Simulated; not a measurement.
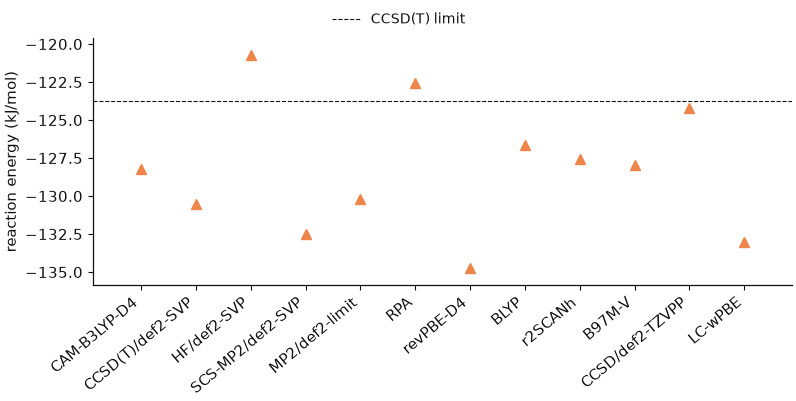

Electronic reaction energy of BHSeClF (FB(Cl)[SeH]) + CH₃F₂Sc ([CH3][Sc]([F])[F]) → CH₄BClSe (CB(Cl)[SeH]) + ScF₃ ([F][Sc]([F])[F]) (SMILES in brackets) at several levels (functionals in def2-TZVPP unless a basis is named), isolated molecules at PBE0-D4 triple-zeta geometries, minima by their frequencies, no zero-point or thermal terms. The line is frozen-core CCSD(T) at the basis limit (MP2 extrapolated from triple and quadruple zeta, plus CCSD(T) less MP2 in a smaller set). RPA holds a correlation term that converges slowly with the basis, so part of the distance to the limit is basis error. No dispersion term is added to BLYP, r2SCANh and LC-wPBE. The distance of CCSD(T)/def2-SVP, HF/def2-SVP, SCS-MP2/def2-SVP and CCSD/def2-TZVPP to the limit includes basis error.

> Which level comes closest to the line (CCSD(T) limit), and which misses most?

Closest CCSD/def2-TZVPP (−124.2 kJ/mol), against −123.7 kJ/mol; farthest revPBE-D4 (−134.8 kJ/mol).

> What range do the values span, the line included?

From −134.8 kJ/mol (revPBE-D4) to −120.7 kJ/mol (HF/def2-SVP).

Caveats: no scalar relativity up to krypton; outer-core shells are correlated without core-valence functions, which makes the correlated values less sure.
